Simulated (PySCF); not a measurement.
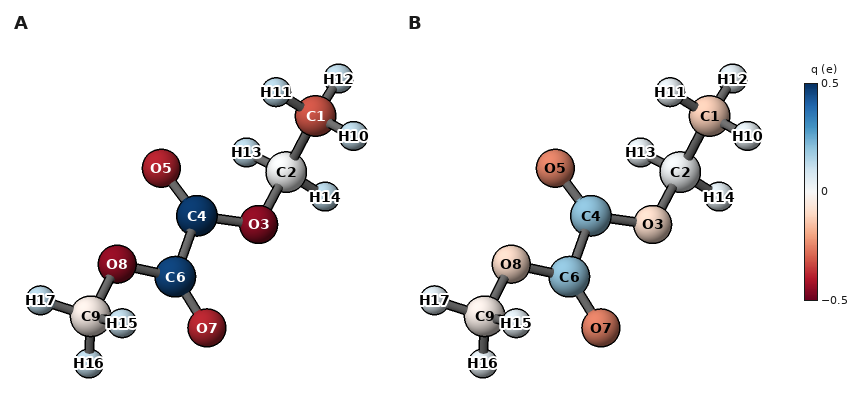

Atomic charges of one calculation by 2 schemes, on one colour scale. Computed geometry: GFN2-xTB optimisation. No frequency run is at hand to confirm it as a minimum. Level of theory: PBE0/pcSseg-1 (PySCF 2.14.0).

**The schemes are Hirshfeld, Mulliken. Which panel shows which?**

A Mulliken, B Hirshfeld.

List the charges (e), one line for each set of equivalent atoms.

```json
{"atom": "C1", "Mulliken": "−0.31", "Hirshfeld": "−0.12"}
{"atom": "C2", "Mulliken": "0.01", "Hirshfeld": "0.02"}
{"atom": "O3", "Mulliken": "−0.44", "Hirshfeld": "−0.09"}
{"atom": "C4", "Mulliken": "0.48", "Hirshfeld": "0.20"}
{"atom": "O5", "Mulliken": "−0.38", "Hirshfeld": "−0.24"}
{"atom": "C6", "Mulliken": "0.46", "Hirshfeld": "0.20"}
{"atom": "O7", "Mulliken": "−0.38", "Hirshfeld": "−0.25"}
{"atom": "O8", "Mulliken": "−0.43", "Hirshfeld": "−0.09"}
{"atom": "C9", "Mulliken": "−0.03", "Hirshfeld": "−0.03"}
{"atom": "H10", "Mulliken": "0.13", "Hirshfeld": "0.04"}
{"atom": "H11", "Mulliken": "0.14", "Hirshfeld": "0.04"}
{"atom": "H12", "Mulliken": "0.12", "Hirshfeld": "0.05"}
{"atom": "H13", "Mulliken": "0.13", "Hirshfeld": "0.04"}
{"atom": "H14", "Mulliken": "0.13", "Hirshfeld": "0.05"}
{"atom": "H15", "Mulliken": "0.12", "Hirshfeld": "0.05"}
{"atom": "H16", "Mulliken": "0.13", "Hirshfeld": "0.05"}
{"atom": "H17", "Mulliken": "0.14", "Hirshfeld": "0.06"}
```

Time and hardware: the PBE0/pcSseg-1 NMR shielding run behind this (17 atoms in its input) needed 93 s of wall time on one thread (processor not recorded).
